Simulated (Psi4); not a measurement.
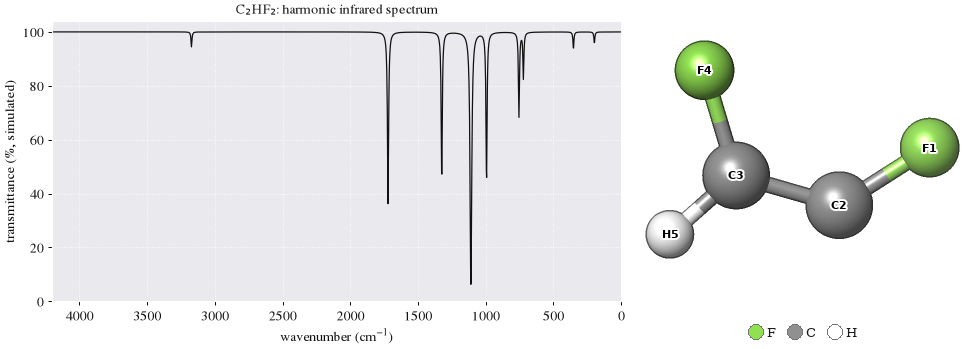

Infrared spectrum of C₂HF₂, SMILES F/[C]=C\F, doublet. Unscaled harmonic wavenumbers and double-harmonic intensities, BP86/6-31G(d), Psi4, at a geometry relaxed at this level, isolated molecule. Lorentzian lines of 8 cm⁻¹ full width. Close modes add up in the curve.

Which is the highest mode?

Answer. 3171.9 cm⁻¹ (3.2 km/mol).

Which lines are the most intense?

Answer. 1109.1 cm⁻¹ (155.7 km/mol), 1720.9 cm⁻¹ (56.1 km/mol) and 993.8 cm⁻¹ (43.8 km/mol).

List the modes.

Answer.
| cm⁻¹ | km/mol |
| --- | --- |
| 197.6 | 2.4 |
| 352.2 | 3.5 |
| 721.6 | 10.5 |
| 754.1 | 21.1 |
| 993.8 | 43.8 |
| 1109.1 | 155.7 |
| 1324.5 | 43.4 |
| 1720.9 | 56.1 |
| 3171.9 | 3.2 |

Note: double-zeta basis.

The Psi4 run behind this (5 atoms in its input) needed 72 s (wall time) on one thread of AMD EPYC 9R45 (Zen 5). Command: `psi4 c2hf2.in c2hf2.out -n 1`. The host was shared, so the time is rough.
